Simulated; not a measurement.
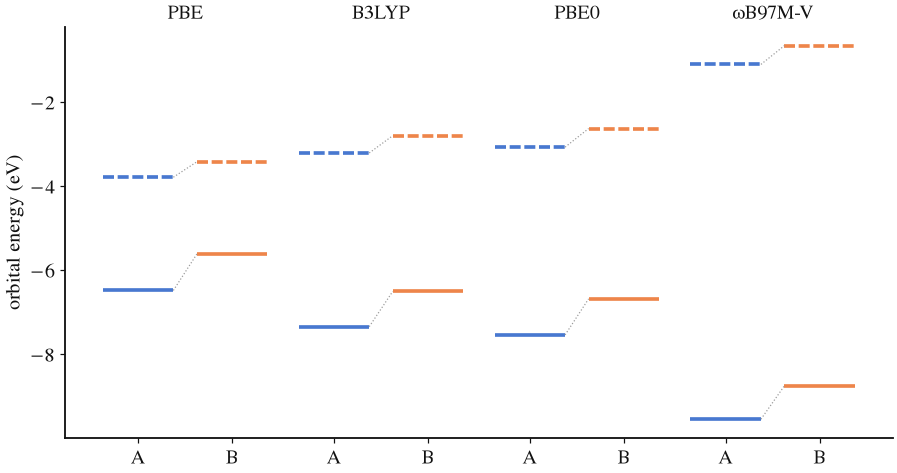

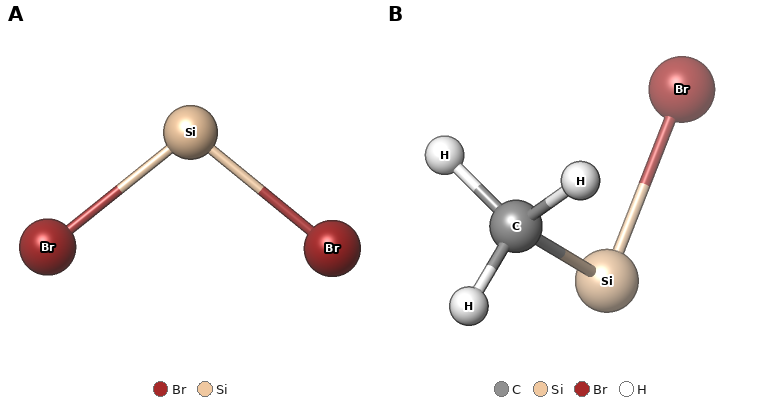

One change: A, SiBr₂ (SMILES Br[Si]Br), becomes B, CH₃BrSi (SMILES C[Si]Br). Br on Si is replaced by CH₃. HOMO (solid) and LUMO (dashed) computed in def2-TZVPP at PBE0-D4/def2-TZVP geometries, both minima by their frequencies, gas phase.

**What does the change do to HOMO and LUMO?**

PBE: the HOMO rises by 0.87 eV, the LUMO rises by 0.37 eV, and the separation goes from 2.69 to 2.19 eV. B3LYP: the HOMO rises by 0.84 eV, the LUMO rises by 0.41 eV, and the separation goes from 4.13 to 3.70 eV. PBE0: the HOMO rises by 0.86 eV, the LUMO rises by 0.44 eV, and the separation goes from 4.47 to 4.05 eV. ωB97M-V: the HOMO rises by 0.80 eV, the LUMO rises by 0.45 eV, and the separation goes from 8.44 to 8.09 eV.

**Do the functionals agree on the effect?**

They agree on the direction for both levels; the HOMO shift lies between 0.80 and 0.87 eV and the LUMO shift between 0.37 and 0.45 eV, while the separations themselves differ by up to 5.9 eV between functionals.
